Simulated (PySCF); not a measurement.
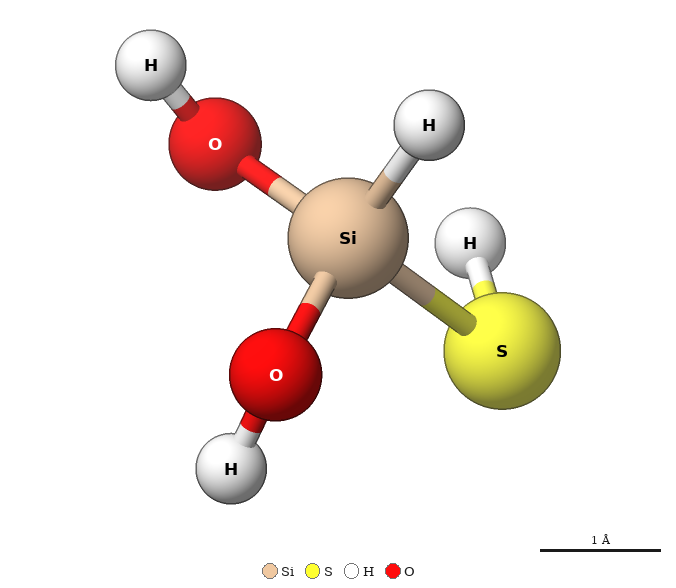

The picture comes from a calculation with PySCF.

A ball-and-stick model of a molecule. Every bond is drawn as one stick, whatever its order.

What does the picture show?

Formula H₄O₂SSi. The point group is C1. Coordination: 1 Si tetrahedral; 1 S bent; 2 O bent.

The PBE0-D4/def2-TZVP run behind this (8 atoms in its input) took 13 min of wall time on 4 threads of Intel Xeon at 2.5 GHz. The host was shared with other jobs, which can slow a run.
